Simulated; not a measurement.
# Electron bands of TiTe₂

A single layer of TiTe₂ with a hexagonal cell, 3.6 Å from its lowest to its highest nuclei; a = 3.760 Å in the plane. The bands below were computed with PBE (a plane-wave cutoff of 420 eV and 6 × 6 × 1 k-points). Dots are the computed points. Zero is the top of the valence band.

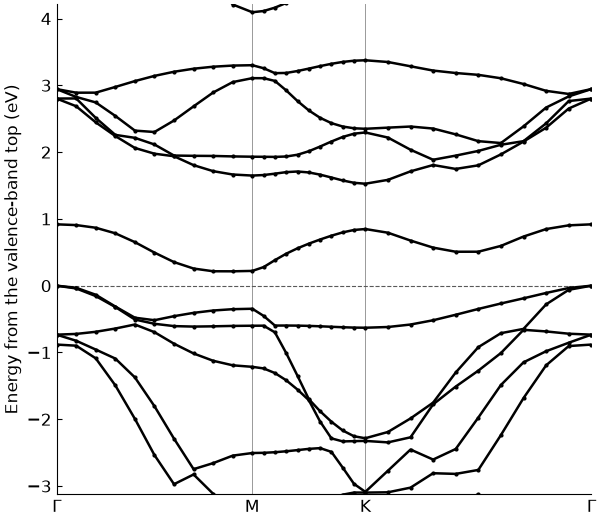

Along this path the valence-band top lies at Γ and the conduction-band bottom between M and Γ (about 10 % of the way from M). The gap between them is 0.22 eV and indirect; the smallest vertical gap is 0.57 eV, at M. Spin–orbit coupling is left out.

The run (SCF and bands, PBE, TiTe2, 3 atoms, k-mesh 6×6×1, cutoff 420 eV) took 9 s on 8 threads of Arm Neoverse V2, shared host.
